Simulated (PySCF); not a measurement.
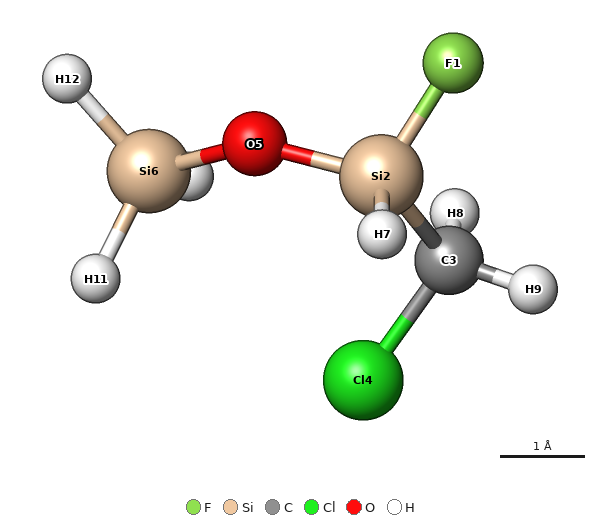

The input geometry (ball-and-stick view, seen at a tilt; atoms are numbered from 1 in the order of the input). Bond lengths as drawn: C–Cl 1.79 Å, C–H 1.10 Å, C–Si 1.88 Å, F–Si 1.62 Å, H–Si 1.48 to 1.49 Å and O–Si 1.63 to 1.67 Å.

**Core-level calculation of CH6ClFOSi2**

System: CH6ClFOSi2.
Method: delta-SCF UKS SCAN, pcX-2 on the ionised atom, pcseg-1 elsewhere, non-relativistic (PySCF 2.14.0).

It belongs to a series of runs on one base structure; here: no relativity. Figures and captions count atoms from 1; the log counts them from 0 in places.

What the program printed:
```
ground state, core basis on atom 0 (F), 157 functions
  cycle   1  E = -1255.91628412  |g| = 9.14e-01
  cycle   2  E = -1255.51164511  |g| = 1.78e+00
  cycle   3  E = -1256.05516828  |g| = 1.30e-01
  cycle   4  E = -1256.05868638  |g| = 6.74e-02
  cycle   5  E = -1256.05954426  |g| = 2.66e-02
  cycle   6  E = -1256.05966564  |g| = 5.07e-03
  cycle   7  E = -1256.05967379  |g| = 2.42e-03
  cycle   8  E = -1256.05967509  |g| = 8.00e-04
  cycle   9  E = -1256.05967651  |g| = 1.19e-04
  E(ground) = -1256.13053085 Eh
hole in F 1s of atom 0
  cycle   1  E = -1229.73551029  |g| = 2.58e+00
[... 114 cycles left out ...]
  cycle   1  E = -1251.76205373  |g| = 1.22e+00
  cycle   2  E = -1250.39103422  |g| = 1.49e+00
  cycle   3  E = -1251.85963955  |g| = 5.68e-01
  cycle   4  E = -1252.05692434  |g| = 1.75e-01
  cycle   5  E = -1252.06278741  |g| = 1.76e-01
  cycle   6  E = -1252.07467388  |g| = 2.45e-02
  cycle   7  E = -1252.07493234  |g| = 9.81e-03
  cycle   8  E = -1252.07496705  |g| = 5.25e-03
  cycle   9  E = -1252.07498066  |g| = 8.10e-04
  cycle  10  E = -1252.07498008  |g| = 4.20e-04
  E(ion) = -1252.11411097 Eh   <S^2> = 0.7513   hole on atom = 1.002   binding energy = 108.141 eV
  2p3/2 = 107.883 eV   2p1/2 = 108.503 eV
```

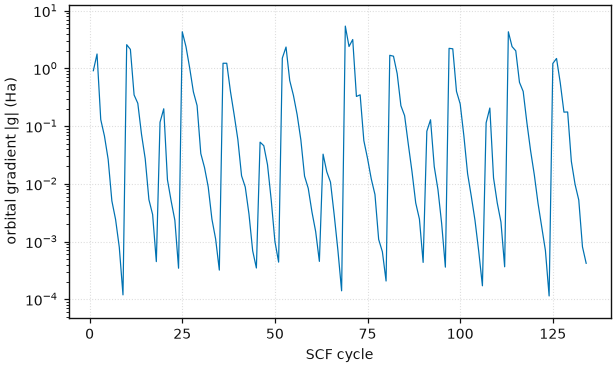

Convergence of the self-consistent field: orbital gradient |g| against the SCF cycle. All cycles printed in the log are drawn one after another.

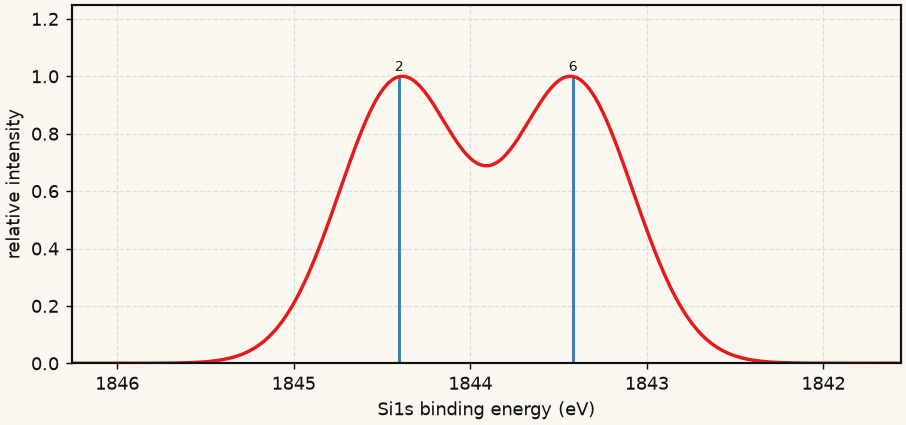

Si1s binding energies by ΔSCF of the atoms computed, labelled by atom number, with a Gaussian envelope of 0.8 eV full width. They run from 1843.42 eV (atom 6) to 1844.40 eV (atom 2).

The run was set up as follows.

Input:
```
{"job": {"kind": "xps", "x2c": false}, "charge": 0, "multiplicity": 1}
F      2.294617     1.442627    -0.769898
Si     1.771371     0.248521     0.192611
C      2.813608    -1.263832    -0.190966
Cl     2.146100    -2.632585     0.758524
O      0.206846    -0.061233    -0.161884
Si    -0.939600    -1.232606    -0.463158
H      1.919782     0.702193     1.593423
H      2.763212    -1.531542    -1.257098
H      3.871133    -1.141248     0.083327
H     -0.436088    -2.194267    -1.487234
H     -1.271687    -1.959622     0.794261
H     -2.153856    -0.545503    -0.984146
```

The first line tells a small driver script what to run in PySCF; the rest is the geometry in Å.

Command:
```bash
OMP_NUM_THREADS=1 python <driver script> task.json out
```

Results in brief:

| quantity | value |
| --- | --- |
| outcome | converged |
| hardware | 1 CPU thread, shared host |
| wall time | 57 s |
| peak memory | 0.63 GiB |

Hardware used: one thread of Arm Neoverse V1. The machine was shared with other jobs.
